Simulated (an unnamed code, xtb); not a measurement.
## Redistribution: C2H5ClSi + SiH2(OH)(SiH3) → C2H6OSi + SiH2(SiH3)Cl

Species: C2H5ClSi `C=C[SiH2]Cl`, singlet; SiH2(OH)(SiH3) (disilanol), singlet; C2H6OSi `C=C[SiH2]O`, singlet; SiH2(SiH3)Cl, singlet. The partners trade Cl for OH; both sit on Si, so the bond types are kept.

Shapes, held fixed at every level: PBE0-D4/def2-TZVP. Flexible molecules stand in one conformer, not always the lowest. Programs: unnamed code, xtb 6.7.1. The zero-point and thermal change to 298 K, harmonic and unscaled (PBE0-D4/def2-TZVP), is -0.1 kJ/mol.

```
                level                   kind  ΔH(298 K) (kJ/mol)  less CCSD(T)/CBS estimate core time (sum over the molecules)
             GFN0-xTB         semi-empirical                +6.9                      +12.2                                  –
          HF/def2-SVP           Hartree–Fock                -7.0                       -1.7                                  –
    PBE-D4/def2-TZVPP                    GGA                -4.2                       +1.1                               26 s
  BHLYP-D4/def2-TZVPP          global hybrid                -6.1                       -0.8                               29 s
r2SCAN0-D4/def2-TZVPP          global hybrid                -5.8                       -0.5                               47 s
    B2PLYP/def2-TZVPP          double hybrid                -4.6                       +0.7                               49 s
     CCSD(T)/def2-SVP  coupled cluster or CI                -7.1                       -1.8                               25 s
 CCSD(T)/CBS estimate  coupled cluster or CI                -5.3                        0.0                             14 min
```

The highest level, CCSD(T)/CBS estimate, gives ΔH(298 K) = -5.3 kJ/mol; the levels span -7.1 to +6.9. They disagree on the sign: 1 of 8 are positive. The column of differences is taken from that level and isn't an error. No measured value is set beside it here. The CBS estimate extrapolates MP2 from def2-TZVPP and def2-QZVPP and adds CCSD(T) − MP2 in the triple-zeta set, cores frozen. Core time is wall time times threads, on shared x86 and Arm servers, and rough.

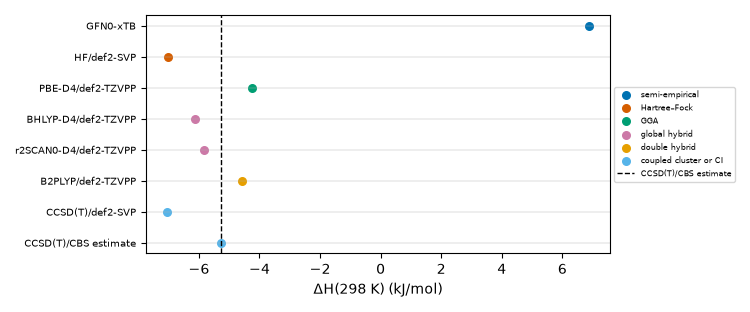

The values of the table, level by level.

Timing (wall time), on various AMD EPYC, Arm Neoverse and Intel Xeon processors (where recorded): PBE-D4/def2-TZVPP single point in the unnamed code (4 runs, 8 to 10 atoms), 2.2 to 5.5 s each on 2 threads; BHLYP-D4/def2-TZVPP single point in the unnamed code (4 runs, 8 to 10 atoms), 2.4 to 6 s each on 2 threads; PBE0-D4/def2-TZVP vibrational analysis in the unnamed code (4 runs, 8 to 10 atoms), 69 s to 4 min each on 2 threads. Each time covers all that its run computed. Some hosts were shared, so the times are rough. The unnamed code was a development build.
